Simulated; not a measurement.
# H$_{5}$NSi$_{2}$···H$_{2}$: what the fields show

```xyz
10

Si   -0.2482    0.6477   -0.7883
H    -1.0710   -2.4290   -0.5836
N     0.7480    0.7266   -2.0541
H    -0.6535   -1.9001   -0.9608
H    -1.7000    0.7790   -1.1229
Si    0.2155    0.4186    1.4903
H     1.7653    0.6469   -1.9350
H    -0.0268    1.7178    2.1979
H     1.6469    0.0195    1.6665
H    -0.6763   -0.6268    2.0901
```

Computed with RKS LDA/def2-mTZVP.

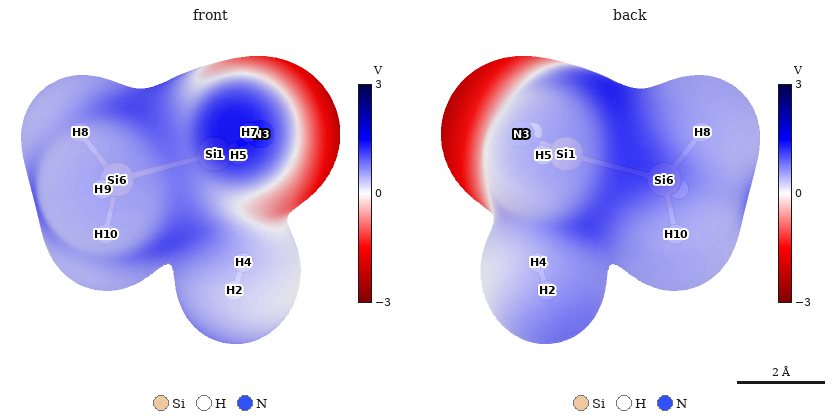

Figure 1. The electrostatic potential painted on the density surface at 0.002 e/bohr³, seen from the front and from behind; the colour scale runs from red (negative) to blue (positive).

Which sites attract a positive test charge, and which a negative one?

Answer. A positive charge is drawn to the negative regions and a negative charge to the positive ones. The most negative region (about −2.2 V) lies over N3, the most positive (about +1.5 V) over H7. N3 is a likely acceptor of a hydrogen bond.

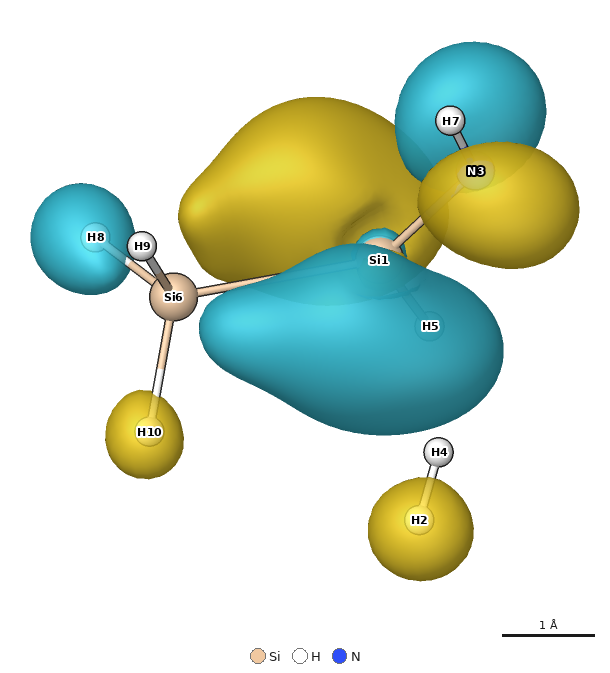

Figure 2. The LUMO at ±0.1 Å⁻³ᐟ² (yellow and cyan are the two phases), seen across its widest extent.

What is the character of this orbital?

Answer. By Hirshfeld shares it lies mainly on Si1 (about 45 %), N3 (about 25 %) and Si6 (about 10 %). Its energy is −2.86 eV.

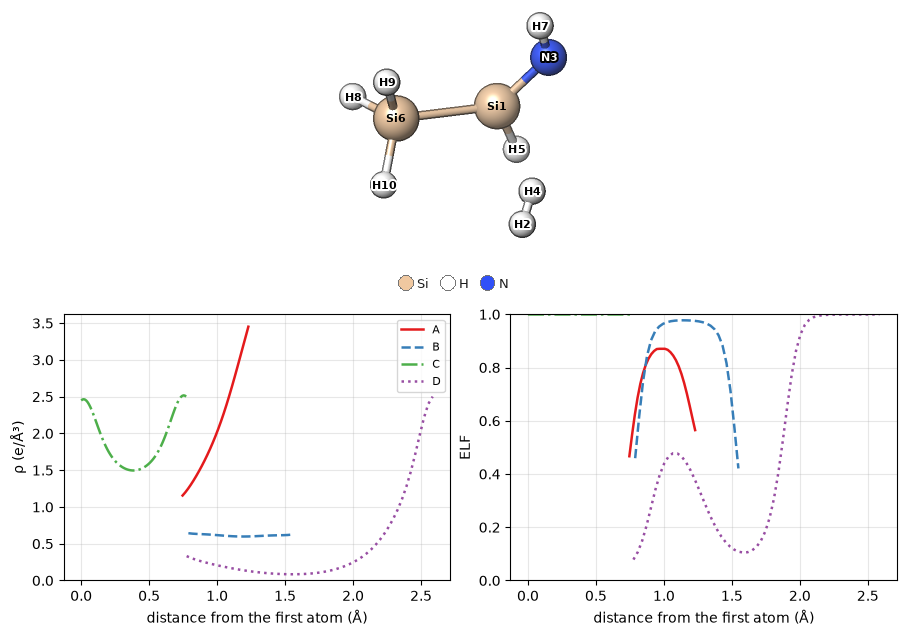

Figure 3. Total electron density and ELF along straight lines between neighbouring atoms. The curves leave out the atomic cores. The structure is drawn too.

Which curve belongs to which contact (H–H, Si–H, Si–N and Si–Si)? The first atom named is at distance zero.

Answer. Curve A: Si–N (1.61 Å): ρ is about 1.3 e/Å³ halfway; the ELF peaks at about 0.85 between the atoms; a polar covalent bond. Curve B: Si–Si (2.34 Å): ρ is about 0.6 e/Å³ halfway; the ELF peaks at about 1 between the atoms; localised, covalent bonding. Curve C: H–H (0.77 Å): the density is about 1.5 e/Å³ at the midpoint; the ELF peaks at about 1 between the atoms. Curve D: Si1···H4 (2.59 Å): the density falls to about 0.08 e/Å³ on the way; the ELF climbs to about 1 towards the hydrogen, as it does in any bond to H.

Timing: the LDA/def2-mTZVP relaxation behind this (10 atoms in its input) took 11 s on 2 threads of Intel Xeon 6975P-C (Granite Rapids), with a peak memory of 0.17 GiB. Launch command: `dft run input.yaml --threads 2 --pin off --max-ram 3072MiB --backend cpu --events-out ev --progress --plain --runs-dir out`. The host was shared with other jobs. The program was a development build.
